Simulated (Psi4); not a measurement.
# CrF2 (SMILES [F][Cr][F]): levels of theory compared

We compute a comparison of 3 runs (UBHandH/aug-pcseg-0, UPBE0/def2-SVP, UB3LYP/6-31G*) of CrF2. 

The calculation is run with Psi4 1.11.

## 1. Starting point

The species is CrF2 (3 atoms), typed as a quintet with charge 0. As SMILES, `[F][Cr][F]`. Geometry: a GFN2-xTB relaxation, a rough one for these elements and not checked as a minimum.

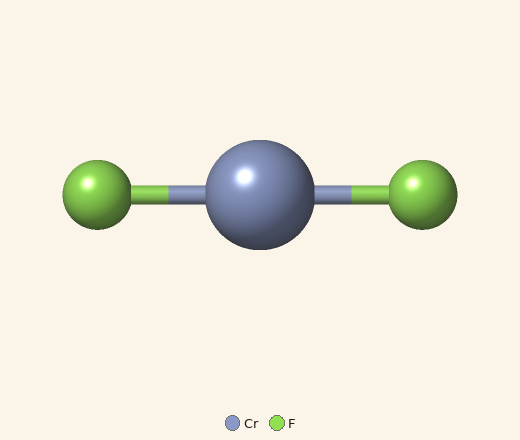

The structure, seen from a chosen angle (chromium light blue, fluorine green).

## 2. A single-point energy at UBHandH/aug-pcseg-0 (density fitting) (run 1)

crf2.json reads:

```json
{
  "schema_name": "qcschema_input",
  "schema_version": 1,
  "molecule": {
    "schema_name": "qcschema_molecule",
    "schema_version": 2,
    "symbols": ["Cr", "F", "F"],
    "geometry": [-0.00179524, -0.00103935, -3.779e-05, -0.02925296, -0.03679297, 3.23162065, 0.0310482, 0.03781342, -3.23156395],
    "molecular_charge": 0,
    "molecular_multiplicity": 5
  },
  "driver": "energy",
  "model": {
    "method": "bhandh",
    "basis": "aug-pcseg-0"
  },
  "keywords": {
    "reference": "uks",
    "scf_type": "mem_df"
  }
}
```

Started as:

```console
psi4 --qcschema crf2.json -n 1 --memory 1600MB
```

stdout:

```text
Psi4 1.11 release

   => Loading Basis Set <=

    Name: AUG-PCSEG-0
    Role: ORBITAL
    Keyword: BASIS

         ---------------------------------------------------------
                                   SCF
                              UKS Reference
                        1 Threads,   1525 MiB Core
         ---------------------------------------------------------

  ==> Geometry <==

    Molecular point group: cs
    Full point group: Cs

    Geometry (in Bohr), charge = 0, multiplicity = 5:

[... 145 lines left out ...]
                           Total Energy        Delta E     RMS |[F,P]|
[... 4 lines left out ...]
   @DF-UKS iter   3: -1238.89987234181763   -2.29637e-01   1.76758e-03 ADIIS/DIIS
[... 3 lines left out ...]
   @DF-UKS iter   7: -1238.90323475830405   -2.43751e-06   5.89036e-06 DIIS
[... 11 lines left out ...]
   @S^2 Expected:                6.000000000E+00
[... 42 lines left out ...]
    Final Occupation by Irrep:
[... 12 lines left out ...]
    Two-Electron Energy =                 650.2772229402959283
[... 3 lines left out ...]
    Total Energy =                      -1238.9032348276155062
[... 10 lines left out ...]
Computation Completed

Properties will be evaluated at   0.000000,   0.000000,   0.000000 [a0]

Properties computed using the SCF density matrix

 Multipole Moments:

 ------------------------------------------------------------------------------------
     Multipole            Electronic (a.u.)      Nuclear  (a.u.)        Total (a.u.)
 ------------------------------------------------------------------------------------

 L = 1.  Multiply by 2.5417464519 to convert [e a0] to [Debye]
 Dipole X            :          0.0047828           -0.0007947            0.0039880
 Dipole Y            :         -0.0001338            0.0000169           -0.0001169
 Dipole Z            :          0.0000000            0.0000000            0.0000000
 Magnitude           :                                                    0.0039897

 ------------------------------------------------------------------------------------

	total time  =          1 seconds =       0.02 minutes

    Psi4 run time: 0:00:01.48
```

The result, in JSON:

```text
{
 "driver": "energy",
 "model": {
  "method": "bhandh",
  "basis": "aug-pcseg-0"
 },
 "success": true,
 "return_result": -1238.9032348276155,
 "properties": {
  "calcinfo_nbasis": 59,
  "calcinfo_nmo": 59,
  "calcinfo_nalpha": 23,
  "calcinfo_nbeta": 19,
  "calcinfo_natom": 3,
  "nuclear_repulsion_energy": 146.19658679789595,
  "return_energy": -1238.9032348276155,
  "scf_one_electron_energy": -2002.2834701469494,
  "scf_two_electron_energy": 650.2772229402959,
  "scf_xc_energy": -33.09357441885786,
  "scf_dipole_moment": [0.003988026255652331, -0.00011685855968343595, 0.0],
  "scf_total_energy": -1238.9032348276155,
  "scf_iterations": 8
 }
}
```

Wall time 2.2 s (1 thread of Intel Xeon 6975P-C (Granite Rapids), shared host); peak memory 0.31 GiB.

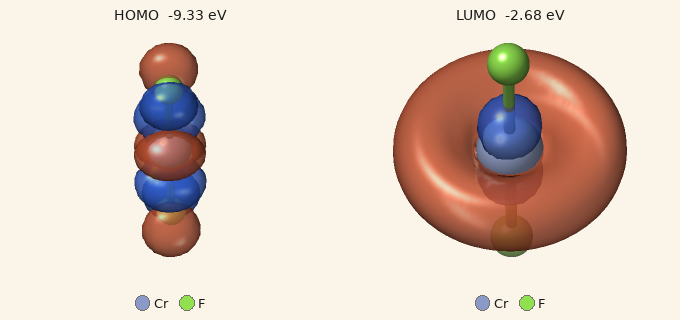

Frontier orbitals of this run, surfaces at ±0.2 Å^-3/2.

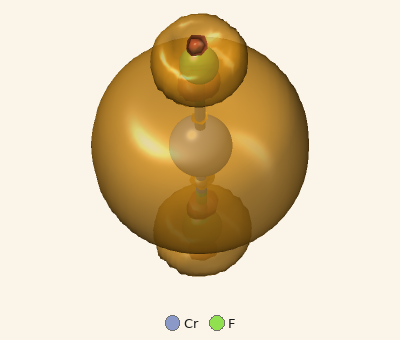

Spin density, surfaces at ±0.03 e/Å³.

## 3. Energy and gradient at UPBE0/def2-SVP (run 2)

crf2.in reads:

```
memory 1.6 GB

molecule m {
  0 5
  Cr    -0.000950    -0.000550    -0.000020
  F     -0.015480    -0.019470     1.710100
  F      0.016430     0.020010    -1.710070
  symmetry c1
  no_reorient
  no_com
}

set {
  basis def2-SVP
  reference uks
  puream true
  e_convergence 1e-09
  d_convergence 1e-08
  scf_type pk
  dft_radial_points 99
  dft_spherical_points 590
  maxiter 200
}

e_tot, wfn = gradient("pbe0", return_wfn=True)
oeprop(wfn, "WIBERG_LOWDIN_INDICES", "MAYER_INDICES", "LOWDIN_CHARGES")
print_variables()
```

Started as:

```console
psi4 -n 1 crf2.in crf2.out
```

crf2.out:

```text
Psi4 1.11 release

gradient() will perform analytic gradient computation.

   => Loading Basis Set <=

    Name: DEF2-SVP
    Role: ORBITAL
    Keyword: BASIS

         ---------------------------------------------------------
                                   SCF
                              UKS Reference
                        1 Threads,   1525 MiB Core
         ---------------------------------------------------------

  ==> Geometry <==

    Molecular point group: c1
    Full point group: C1

    Geometry (in Angstrom), charge = 0, multiplicity = 5:

[... 87 lines left out ...]
    Weights Tolerance      =       1.00E-15
[... 53 lines left out ...]
   @UKS iter   4: -1243.50539146729488   -8.41078e-03   2.09038e-03 DIIS/ADIIS
[... 5 lines left out ...]
   @UKS iter  10: -1243.51025698050762   -2.36696e-10   2.85590e-07 DIIS
[... 13 lines left out ...]
   @S^2 Observed:                6.006274014E+00
[... 53 lines left out ...]
    One-Electron Energy =               -2009.0600796588378216
[... 28 lines left out ...]
 Dipole X            :          0.0239684           -0.0269286           -0.0029602
[... 207 lines left out ...]
  "SCF TOTAL ENERGY"            =>   -1243.510256980625
[... 5 lines left out ...]
  Array Variable Map:
  ----------------------------------------------------------------------------
  "CURRENT DIPOLE"              =>      -0.002960198925 ... -0.000110598208 1 by 3
  "CURRENT GRADIENT"            =>       0.000060293590 ... 0.061324947548 3 by 3
  "DFT TOTAL GRADIENT"          =>       0.000060293590 ... 0.061324947548 3 by 3
  "SCF DIPOLE"                  =>      -0.002960198925 ... -0.000110598208 1 by 3
  "SCF TOTAL ENERGIES"          =>   -1242.496670589467 ... -1243.510256980625 1 by 13
  "SCF TOTAL GRADIENT"          =>       0.000060293590 ... 0.061324947548 3 by 3

    Psi4 run time: 0:00:05.61
```

Run time: 6.6 s. Hardware: 1 thread of Intel Xeon 6975P-C (Granite Rapids), shared host; peak memory 0.47 GiB.

## 4. Energy and gradient at UB3LYP/6-31G(d) (spherical functions) (run 3)

crf2.xyz reads:

```xyz
3
CrF2
Cr    -0.000950    -0.000550    -0.000020
F     -0.015480    -0.019470     1.710100
F      0.016430     0.020010    -1.710070
```

crf2.py reads:

```python
import psi4

psi4.set_memory('1600 MB')
psi4.set_num_threads(1)
psi4.set_output_file('run.log', False)

with open('crf2.xyz') as f:
    atoms = ''.join(f.readlines()[2:])
mol = psi4.geometry('0 5\n' + atoms + 'symmetry c1')

psi4.set_options({
    'reference': 'uks',
    'puream': True,
    'e_convergence': 1e-09,
    'd_convergence': 1e-08,
    'scf_type': 'pk',
    'dft_radial_points': 99,
    'dft_spherical_points': 590,
    'maxiter': 200,
})

result, w = psi4.gradient("b3lyp/6-31G*", return_wfn=True)
psi4.oeprop(w, "LOWDIN_CHARGES", "MULLIKEN_CHARGES", "MAYER_INDICES", title="B3LYP")
print('gradient / Eh bohr^-1')
print(result.np.round(6))
print(f'energy = {w.energy():.10f} Eh')
for k, v in sorted(psi4.core.scalar_variables().items()):
    print(f'{k:45s} {v:18.10f}')
```

Started as:

```console
python crf2.py
```

run.log:

```text
[-0.00093732 -0.07110941 -0.00000015]
 [ 0.00103193  0.07112525  0.00000015]]

    h
    h
    h

    -----------------------------------------------------------------------

    Memory:     1.5 GiB
    Threads:    1
                ecpint, einsums, f̶o̶r̶t̶e̶, gauxc, gcp, g̶d̶m̶a̶, geometric, g̶p̶u̶_̶d̶f̶c̶c̶,
                i̶n̶t̶e̶g̶r̶a̶t̶o̶r̶x̶x̶, i̶p̶i̶, libefp, m̶d̶i̶, m̶p̶2̶d̶, m̶r̶c̶c̶, ooo,
                o̶p̶e̶n̶f̶e̶r̶m̶i̶o̶n̶p̶s̶i̶4̶, pcmsolver, p̶s̶i̶4̶f̶o̶c̶k̶c̶i̶, p̶s̶i̶x̶a̶s̶,
                p̶y̶e̶i̶n̶s̶u̶m̶s̶, r̶e̶s̶p̶, s̶i̶m̶i̶n̶t̶, s̶n̶s̶m̶p̶2̶,
                v̶2̶r̶d̶m̶_̶c̶a̶s̶s̶c̶f̶

gradient() will perform analytic gradient computation.

   => Loading Basis Set <=

    Name: 6-31G*
    Role: ORBITAL
    Keyword: BASIS

[... 154 lines left out ...]
   @UKS iter   2: -1238.70120976700287    4.69226e+00   3.65077e-02 DIIS/ADIIS
[... 5 lines left out ...]
   @UKS iter   8: -1244.10246965394367   -9.88842e-07   5.15415e-06 DIIS
[... 5 lines left out ...]
  Energy and wave function converged.
[... 52 lines left out ...]
    Final Occupation by Irrep:
[... 14 lines left out ...]
    Empirical Dispersion Energy =           0.0000000000000000
[... 122 lines left out ...]
    Weights Tolerance      =       1.00E-15
[... 35 lines left out ...]
                 1                   2                   3

    1     0.00000000000000     0.80689802403556     0.80690880284501
    2     0.80689802403556     0.00000000000000     0.02127987400168
    3     0.80690880284501     0.02127987400168     0.00000000000000

  Alpha Contribution:
  Irrep: 1 Size: 3 x 3

                 1                   2                   3

    1     0.00000000000000     0.35858612717221     0.35859030933698
    2     0.35858612717221     0.00000000000000     0.01460544085048
    3     0.35859030933698     0.01460544085048     0.00000000000000

  Beta Contribution:
  Irrep: 1 Size: 3 x 3

                 1                   2                   3

    1     0.00000000000000     0.44831189686336     0.44831849350803
    2     0.44831189686336     0.00000000000000     0.00667443315120
    3     0.44831849350803     0.00667443315120     0.00000000000000

  Atomic Valences:

 #  #
 Irrep: 1
      1:    1.613806826880576
      2:    0.828177898037243
      3:    0.828188676846695
```

The script printed:

```text
gradient / Eh bohr^-1
[[-9.4000e-05 -1.6000e-05  0.0000e+00]
 [-9.3700e-04 -7.1109e-02 -0.0000e+00]
 [ 1.0320e-03  7.1125e-02  0.0000e+00]]
energy = -1244.1024697196 Eh
CURRENT ENERGY                                  -1244.1024697196
CURRENT REFERENCE ENERGY                        -1244.1024697196
DD SOLVATION ENERGY                                 0.0000000000
DFT FUNCTIONAL TOTAL ENERGY                     -1244.1024697196
DFT TOTAL ENERGY                                -1244.1024697196
DFT VV10 ENERGY                                     0.0000000000
DFT XC ENERGY                                     -56.3797740156
GRID ELECTRONS ALPHA                               22.9999994272
GRID ELECTRONS BETA                                18.9999994643
GRID ELECTRONS TOTAL                               41.9999988916
NUCLEAR REPULSION ENERGY                          146.1965867417
ONE-ELECTRON ENERGY                             -2010.7371147324
PCM POLARIZATION ENERGY                             0.0000000000
PE ENERGY                                           0.0000000000
SCF ITERATION ENERGY                            -1244.1024697196
SCF ITERATIONS                                     13.0000000000
SCF TOTAL ENERGY                                -1244.1024697196
TWO-ELECTRON ENERGY                               676.8178322867
XC GRID RADIAL POINTS                              99.0000000000
XC GRID SPHERICAL POINTS                          590.0000000000
XC GRID TOTAL POINTS                           169380.0000000000
```

It took 8.4 s on 1 thread of Intel Xeon 6975P-C (Granite Rapids), shared host; peak memory 0.49 GiB.

## 5. The series

| run | level | task | integrals | integral approximation | energy (Eh) | dipole moment (D) | HOMO energy (eV) | LUMO energy (eV) | wall time |
| --- | --- | --- | --- | --- | --- | --- | --- | --- | --- |
| 1 | UBHandH/aug-pcseg-0 (density fitting) | energy | mem_df | program's default | -1238.903235 | 0.01 | -9.33 | -2.68 | 2.2 s |
| 2 | UPBE0/def2-SVP | gradient | pk | none | -1243.510257 | 0.01 | -6.11 | -3.14 | 6.6 s |
| 3 | UB3LYP/6-31G* (spherical functions) | gradient | pk | none | -1244.102470 | 0.01 | -4.70 | -2.97 | 8.4 s |

## 6. Summary of results

| quantity | value |
| --- | --- |
| run 3: total energy | -1244.10247 Eh |
| run 3: dipole moment | 0.01 D |
| run 3: HOMO energy (highest over α and β) | -4.70 eV |
| run 3: LUMO energy (lowest over α and β) | -2.97 eV |
| run 3: ⟨S²⟩ | 6.004 |
| run 3: largest force on an atom | 3.658 eV/Å |

Totals of different functionals can't be ranked against each other. All runs together took 17 s, the longest 8.4 s.
